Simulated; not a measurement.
**FH$_{5}$HfN$_{2}$O (SMILES [NH2][Hf]([NH2])([OH])[F]): density, localisation and related maps**

The calculation's input:

```
crystal:
  periodic: [false, false, false]
  atoms:
    - {symbol: N, position_ang: [-1.352325, 0.665996, 1.006236]}
    - {symbol: Hf, position_ang: [0.260096, 0.446111, -0.214310]}
    - {symbol: N, position_ang: [1.181600, -1.278716, 0.358525]}
    - {symbol: O, position_ang: [-0.419823, 0.368299, -2.022672]}
    - {symbol: F, position_ang: [1.559084, 1.857195, -0.020304]}
    - {symbol: H, position_ang: [-2.316986, 0.648003, 0.707329]}
    - {symbol: H, position_ang: [-1.321296, 0.918908, 1.984063]}
    - {symbol: H, position_ang: [0.759958, -2.009958, 0.912456]}
    - {symbol: H, position_ang: [2.135688, -1.538557, 0.150619]}
    - {symbol: H, position_ang: [-0.485995, -0.077291, -2.861932]}
basis:
  gaussian: {orbitals: def2-TZVPP}
hamiltonian: {xc: pbe0, dispersion: d4}
output: {orbitals: {seedname: orbitals}}
```

Command:

```sh
dft run in.yaml --threads 4 --pin off --events-out ev --progress --plain --max-ram 10444MiB
```

Geometry: PBE0-D4/def2-TZVP; core potentials replace the inner electrons of Hf.

Theory: RKS PBE0-D4/def2-TZVPP.

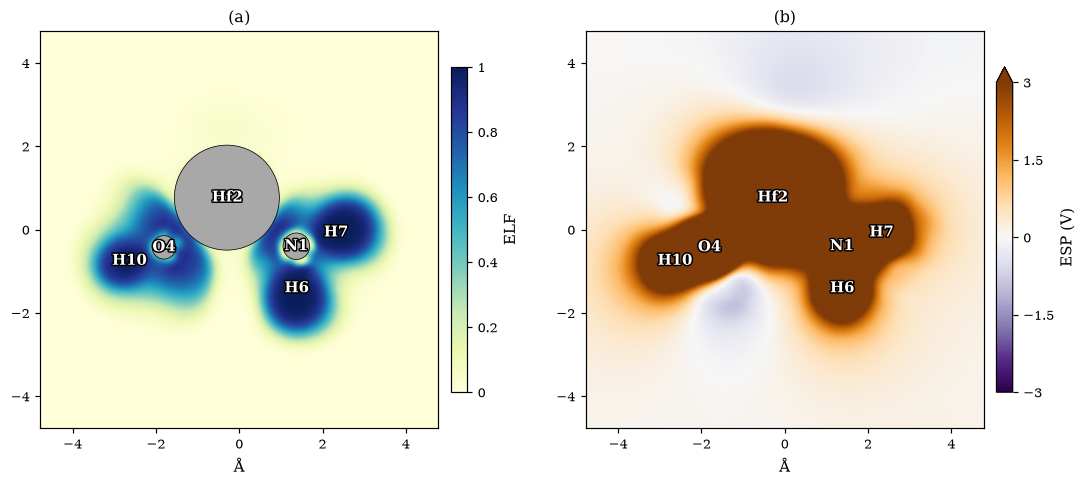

Figure 1. (a) ELF; (b) molecular electrostatic potential on the plane of atoms Hf2, N1 and H6. Grey discs cover the atomic cores in the ELF map.

Q: Describe what can be read from this map.

A: The section cuts through N, Hf, O and H sites. Hf–O (1.93 Å): the ELF peaks at about 0.80 in the valence shell of O, 0.6 Å from its nucleus, and drops to about 0.20 between the two atoms. Hf–N (2.03 Å): the ELF peaks at about 0.90 in the valence shell of N, 0.6 Å from its nucleus, and is about 0.30 at the midpoint. O–H (0.95 Å): the ELF climbs to about 1 towards the hydrogen, as it does in any bond to H; a covalent bond by its length. N–H (1.01 Å): the ELF climbs to about 1 towards the hydrogen; a covalent bond by its length. In this plane, outside the dense part of the molecule, the potential is most negative (−0.9 V) near O4.

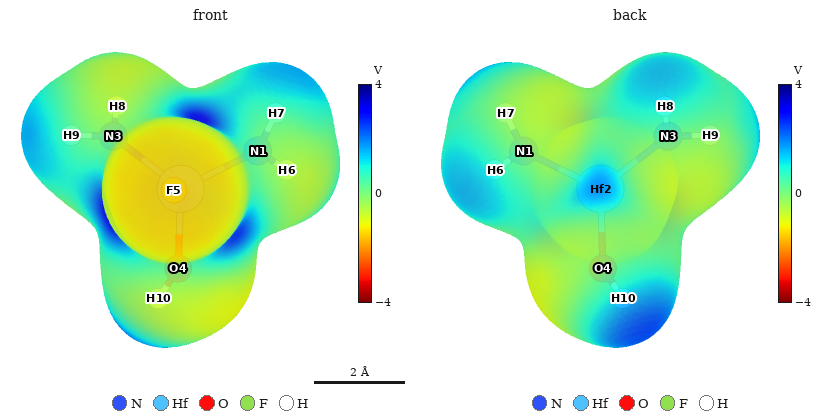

Figure 2. The molecular electrostatic potential painted on the density surface at 0.002 e/bohr³, seen from the front and from behind; the colour scale runs from red (negative) to blue (positive).

Q: Describe the electrostatic potential map.

A: The most negative region (about −1.6 V) lies over F5, the most positive (about +3.0 V) over Hf2.

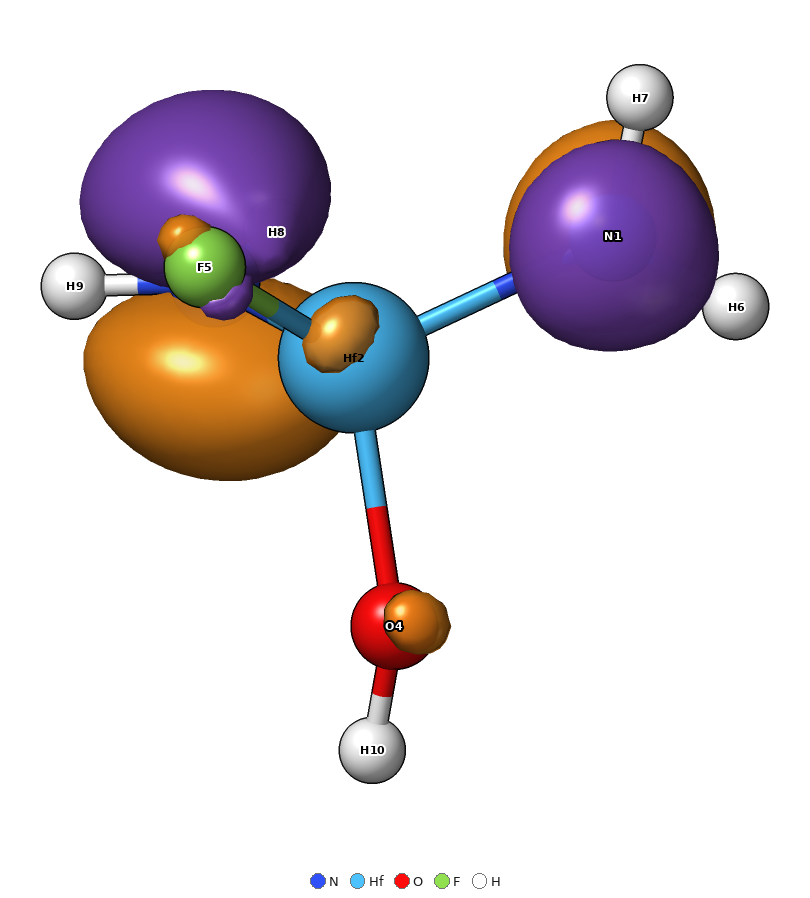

Figure 3. The HOMO at ±0.15 Å⁻³ᐟ² (orange and purple are the two phases), seen at a tilt.

Q: Describe this orbital and give its energy.

A: By Hirshfeld shares it lies mainly on N3 (about 50 %), N1 (about 25 %) and Hf2 (about 15 %); largely a combination of lone pairs on N3 and N1. Its energy is −7.18 eV.

Cost: the PBE0-D4/def2-TZVPP single point behind this (10 atoms in its input) took 2.4 s of wall time on 4 threads of Arm Neoverse V2. The host was shared with other jobs. The program was a development build.
